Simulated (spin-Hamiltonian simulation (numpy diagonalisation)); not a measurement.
# A muon and two ¹H nuclei

Without an applied field, a muon's spin precesses in the fields of nearby nuclear moments. The curve is computed for a muon at rest with two ¹H nuclei on opposite sides, both 1.70 Å away, averaged over a powder.

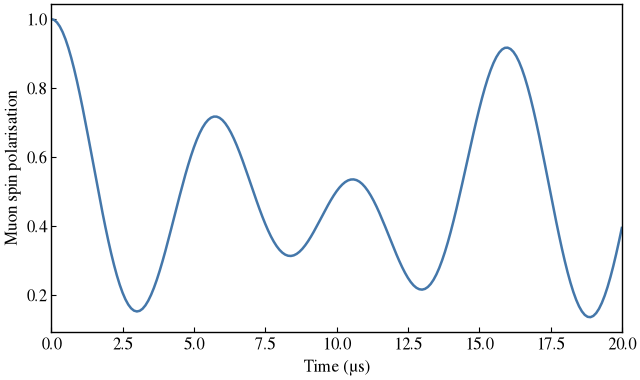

The polarisation first falls to 0.15 at 3.0 µs. Several frequencies overlap in the signal; the strongest parts are near 0.18 and 0.13 MHz. They scale with the dipolar frequency (μ₀/4π) h γ_μ γ_n / r³, 0.078 MHz for the ¹H nuclei, and so with 1/r³: the signal measures the distance to them. For this arrangement of nuclei a share of 0.49 doesn't oscillate.
